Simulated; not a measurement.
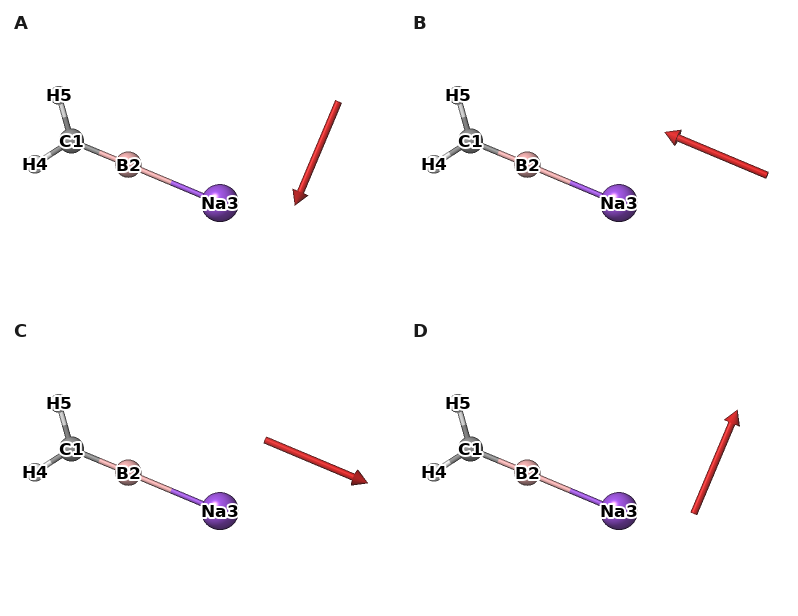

The same molecule four times, each with an arrow. Geometry: atoms displaced at random (about 0.015 Å) from a stationary point of GFN2-xTB. Method: RKS ωB97M-V/def2-TZVPP.

> Which arrow points along the dipole moment, from the negative to the positive end?

C. The dipole moment is 7.31 D; it points from the side of H4, H5 to the side of Na3 (the outermost atoms at the two ends).

The wB97M-V/def2-TZVPP run behind this (5 atoms in its input) took 2.9 s on 4 threads (processor not recorded). The program was a development build.
